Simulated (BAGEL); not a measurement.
**One shape, several levels: doublet [C2HBCl2]+**

We compute a comparison of 3 runs (UHF/STO-3G, ROHF/6-31G*, UHF/6-31G*) of doublet [C2HBCl2]+. 

The calculation is run with BAGEL 1.2.2.

26 further runs of the same task are left out: 26 set aside as unsound or not needed.

### Step 1. The structure to begin with

[C2HBCl2]+: 6 atoms, total charge +1, spin state doublet. SMILES of the parent species: `C#CB(Cl)Cl`. The coordinates come from a GFN2-xTB relaxation. That shape belongs to the parent species and isn't relaxed for this state.

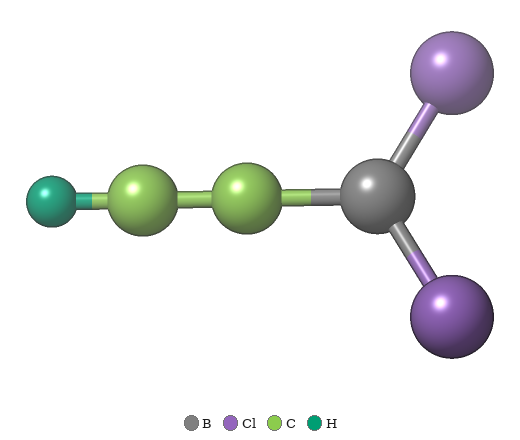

Viewed from a chosen angle; boron grey, chlorine purple, carbon green, hydrogen teal.

### Step 2. The energy at UHF/STO-3G (density fitting with qzvpp-jkfit) (run 1)

hf.json reads:

```json
{ "bagel" : [

{
  "title" : "molecule",
  "basis" : "sto-3g",
  "df_basis" : "qzvpp-jkfit",
  "angstrom" : "true",
  "geometry" : [
    { "atom" : "B", "xyz" : [    0.523340,    0.903900,    0.004700 ] },
    { "atom" : "Cl", "xyz" : [    2.241910,    0.906120,    0.056480 ] },
    { "atom" : "Cl", "xyz" : [   -0.333400,    2.396080,   -0.039790 ] },
    { "atom" : "C", "xyz" : [   -0.233300,   -0.403220,   -0.002570 ] },
    { "atom" : "C", "xyz" : [   -0.833730,   -1.447470,   -0.006960 ] },
    { "atom" : "H", "xyz" : [   -1.364810,   -2.355420,   -0.011860 ] }
  ]
},
{ "title" : "uhf", "charge" : 1, "nopen" : 1 },
{ "title" : "print", "file" : "orbitals.molden", "orbitals" : "true" }

]}
```

The run is started by

```bash
$ BAGEL_NUM_THREADS=1 BAGEL hf.json > hf.out
```

The program printed:

```text
* using 1 threads per process

  ===============================================================
  ===============================================================

  *** Geometry ***

  { "atom" : "B", "xyz" : [      0.988969,      1.708123,      0.008882 ] },
  { "atom" : "Cl", "xyz" : [      4.236596,      1.712319,      0.106732 ] },
  { "atom" : "Cl", "xyz" : [     -0.630035,      4.527935,     -0.075192 ] },
  { "atom" : "C", "xyz" : [     -0.440873,     -0.761975,     -0.004857 ] },
  { "atom" : "C", "xyz" : [     -1.575521,     -2.735322,     -0.013152 ] },
  { "atom" : "H", "xyz" : [     -2.579117,     -4.451099,     -0.022412 ] },

  Number of auxiliary basis functions:      499

  Since a DF basis is specified, we compute 2- and 3-index integrals:
    o Being stored without compression. Storage requirement is 0.005 GB

  Number of basis functions:       34
  Number of electrons      :       52

    * METHOD: MOLECULE                             0.19

  *** Open-shell HF ***

  === Nuclear Repulsion ===
   211.0698193171

      * DIIS with orbital gradients will be used.

  === UHF iteration (sto-3g) ===
      0      -1008.43242056          0.03281640           0.06
      1      -1008.57789982          0.01229216           0.06
      2      -1008.59072250          0.00605203           0.06
      3      -1008.59404465          0.00100415           0.06
      4      -1008.59428845          0.00044741           0.06
      5      -1008.59437872          0.00020515           0.06
      6      -1008.59443669          0.00012200           0.06
      7      -1008.59447277          0.00007718           0.06
      8      -1008.59452643          0.00002282           0.06
      9      -1008.59455153          0.00001191           0.06
     10      -1008.59456888          0.00000754           0.06
     11      -1008.59458689          0.00000537           0.06
     12      -1008.59460798          0.00000422           0.06
     13      -1008.59462652          0.00000280           0.06
     14      -1008.59462808          0.00000152           0.06
     15      -1008.59462876          0.00000179           0.06
     16      -1008.59462936          0.00000025           0.06
     17      -1008.59462935          0.00000032           0.06
     18      -1008.59462937          0.00000006           0.06
     19      -1008.59462937          0.00000003           0.06
     20      -1008.59462937          0.00000001           0.06
     21      -1008.59462937          0.00000001           0.06
     22      -1008.59462937          0.00000001           0.06
    * SCF iteration converged.

    * S^2 (UHF) is 0.7689

    * Permanent dipole moment:
           (    1.952287,     3.384249,     0.016694) a.u.

    * METHOD: UHF                                  1.44

    * METHOD: PRINT                                0.00

  ===============================================================
```

It took 1.8 s on 1 thread of Arm Neoverse V1, shared host.

### Step 3. The energy at ROHF/6-31G(d) (density fitting with qzvpp-jkfit, spherical functions) (run 2)

calc.json reads:

```json
{ "bagel" : [

{
  "title" : "molecule",
  "basis" : "6-31gs.json",
  "df_basis" : "qzvpp-jkfit",
  "angstrom" : true,
  "geometry" : [
    { "atom" : "B", "xyz" : [       0.523340,       0.903900,       0.004700 ] },
    { "atom" : "Cl", "xyz" : [       2.241910,       0.906120,       0.056480 ] },
    { "atom" : "Cl", "xyz" : [      -0.333400,       2.396080,      -0.039790 ] },
    { "atom" : "C", "xyz" : [      -0.233300,      -0.403220,      -0.002570 ] },
    { "atom" : "C", "xyz" : [      -0.833730,      -1.447470,      -0.006960 ] },
    { "atom" : "H", "xyz" : [      -1.364810,      -2.355420,      -0.011860 ] }
  ]
},

{
  "title" : "rohf",
  "charge" : 1,
  "nopen" : 1
},

{
  "title" : "print",
  "file" : "orbitals.molden",
  "orbitals" : true
}

]}
```

The basis set 6-31G* is read from a file made from the Basis Set Exchange's data (not shown).

The run is started by

```bash
$ BAGEL_NUM_THREADS=1 BAGEL calc.json > calc.out
```

The program printed:

```text
* using 1 threads per process

  ===============================================================
  ===============================================================

  *** Geometry ***

  { "atom" : "B", "xyz" : [      0.988969,      1.708123,      0.008882 ] },
  { "atom" : "Cl", "xyz" : [      4.236596,      1.712319,      0.106732 ] },
  { "atom" : "Cl", "xyz" : [     -0.630035,      4.527935,     -0.075192 ] },
  { "atom" : "C", "xyz" : [     -0.440873,     -0.761975,     -0.004857 ] },
  { "atom" : "C", "xyz" : [     -1.575521,     -2.735322,     -0.013152 ] },
  { "atom" : "H", "xyz" : [     -2.579117,     -4.451099,     -0.022412 ] },

  Number of auxiliary basis functions:      499

  Since a DF basis is specified, we compute 2- and 3-index integrals:
    o Being stored without compression. Storage requirement is 0.026 GB

  Number of basis functions:       80
  Number of electrons      :       52

    * METHOD: MOLECULE                             0.27

  *** Open-shell HF ***

  === Nuclear Repulsion ===
   211.0698193171

      * DIIS with orbital gradients will be used.

  === ROHF iteration (6-31gs.json) ===
      0      -1019.53448053          0.02225284           0.15
      1      -1019.61271556          0.00835288           0.14
      2      -1019.62545807          0.00457671           0.14
      3      -1019.62932666          0.00131151           0.15
      4      -1019.63043304          0.00059899           0.14
      5      -1019.63064841          0.00021222           0.15
      6      -1019.63070060          0.00006608           0.15
      7      -1019.63071259          0.00003392           0.15
      8      -1019.63071436          0.00002223           0.15
      9      -1019.63071510          0.00000818           0.14
     10      -1019.63071469          0.00000341           0.15
     11      -1019.63071469          0.00000129           0.15
     12      -1019.63071463          0.00000026           0.15
     13      -1019.63071462          0.00000009           0.15
     14      -1019.63071463          0.00000003           0.15
     15      -1019.63071463          0.00000002           0.15
     16      -1019.63071463          0.00000001           0.15
    * SCF iteration converged.

    * S^2 (ROHF) is 0.7500

    * Permanent dipole moment:
           (    1.837125,     3.186216,     0.015755) a.u.

    * METHOD: ROHF                                 2.70

    * METHOD: PRINT                                0.02

  ===============================================================
```

Run time: 3.3 s. Hardware: 1 thread of Arm Neoverse V1, shared host; peak memory 0.12 GiB.

### Step 4. The energy at UHF/6-31G(d) (density fitting with qzvpp-jkfit, spherical functions) (run 3)

input.json reads:

```json
{ "bagel": [

{
  "title": "molecule",
  "basis": "6-31gs.json",
  "df_basis": "qzvpp-jkfit",
  "angstrom": "true",
  "geometry": [
    { "atom": "B", "xyz": [    0.523340,    0.903900,    0.004700 ] },
    { "atom": "Cl", "xyz": [    2.241910,    0.906120,    0.056480 ] },
    { "atom": "Cl", "xyz": [   -0.333400,    2.396080,   -0.039790 ] },
    { "atom": "C", "xyz": [   -0.233300,   -0.403220,   -0.002570 ] },
    { "atom": "C", "xyz": [   -0.833730,   -1.447470,   -0.006960 ] },
    { "atom": "H", "xyz": [   -1.364810,   -2.355420,   -0.011860 ] }
  ]
},
{ "title": "uhf", "charge": 1, "nopen": 1 },
{ "title": "print", "file": "orbitals.molden", "orbitals": "true" }

]}
```

The basis set 6-31G* is read from a file made from the Basis Set Exchange's data (not shown).

The run is started by

```bash
$ BAGEL_NUM_THREADS=1 BAGEL input.json > input.out
```

The program printed:

```text
* using 1 threads per process

  ===============================================================
  ===============================================================

  *** Geometry ***

  { "atom" : "B", "xyz" : [      0.988969,      1.708123,      0.008882 ] },
  { "atom" : "Cl", "xyz" : [      4.236596,      1.712319,      0.106732 ] },
  { "atom" : "Cl", "xyz" : [     -0.630035,      4.527935,     -0.075192 ] },
  { "atom" : "C", "xyz" : [     -0.440873,     -0.761975,     -0.004857 ] },
  { "atom" : "C", "xyz" : [     -1.575521,     -2.735322,     -0.013152 ] },
  { "atom" : "H", "xyz" : [     -2.579117,     -4.451099,     -0.022412 ] },

  Number of auxiliary basis functions:      499

  Since a DF basis is specified, we compute 2- and 3-index integrals:
    o Being stored without compression. Storage requirement is 0.026 GB

  Number of basis functions:       80
  Number of electrons      :       52

    * METHOD: MOLECULE                             0.27

  *** Open-shell HF ***

  === Nuclear Repulsion ===
   211.0698193171

      * DIIS with orbital gradients will be used.

  === UHF iteration (6-31gs.json) ===
      0      -1019.53448053          0.02225284           0.15
      1      -1019.61535113          0.00832070           0.15
      2      -1019.62784020          0.00453535           0.15
      3      -1019.63141256          0.00127909           0.15
      4      -1019.63258690          0.00060981           0.15
      5      -1019.63282268          0.00024193           0.14
      6      -1019.63293686          0.00007098           0.15
      7      -1019.63295030          0.00004049           0.14
      8      -1019.63295804          0.00003108           0.14
      9      -1019.63297285          0.00001759           0.15
     10      -1019.63298223          0.00001094           0.15
     11      -1019.63299038          0.00000556           0.15
     12      -1019.63299500          0.00000289           0.15
     13      -1019.63299838          0.00000166           0.15
     14      -1019.63300045          0.00000102           0.15
     15      -1019.63300139          0.00000081           0.15
     16      -1019.63300191          0.00000060           0.15
     17      -1019.63300210          0.00000041           0.15
     18      -1019.63300209          0.00000016           0.15
     19      -1019.63300211          0.00000008           0.16
     20      -1019.63300211          0.00000004           0.16
     21      -1019.63300211          0.00000002           0.15
     22      -1019.63300211          0.00000001           0.15
     23      -1019.63300211          0.00000001           0.15
    * SCF iteration converged.

    * S^2 (UHF) is 0.7593

    * Permanent dipole moment:
           (    1.832060,     3.177383,     0.015710) a.u.

    * METHOD: UHF                                  3.74

    * METHOD: PRINT                                0.02

  ===============================================================
```

It took 4.2 s on 1 thread of Arm Neoverse V1, shared host; peak memory 0.12 GiB.

### Step 5. All runs side by side

```csv
run,level,energy (Eh),⟨S²⟩,wall time
1,UHF/STO-3G (density fitting with qzvpp-jkfit),-1008.594629,0.769,1.8 s
2,"ROHF/6-31G* (density fitting with qzvpp-jkfit, spherical functions)",-1019.630715,0.750,3.3 s
3,"UHF/6-31G* (density fitting with qzvpp-jkfit, spherical functions)",-1019.633002,0.759,4.2 s
```

### Step 6. Outcome

| quantity | value |
| --- | --- |
| run 3: total energy | -1019.63300 Eh |
| run 3: ⟨S²⟩ | 0.759 |

**Reading.** In run 1 the basis is minimal, so the values are rough. All runs together took 9.3 s, the longest 4.2 s.
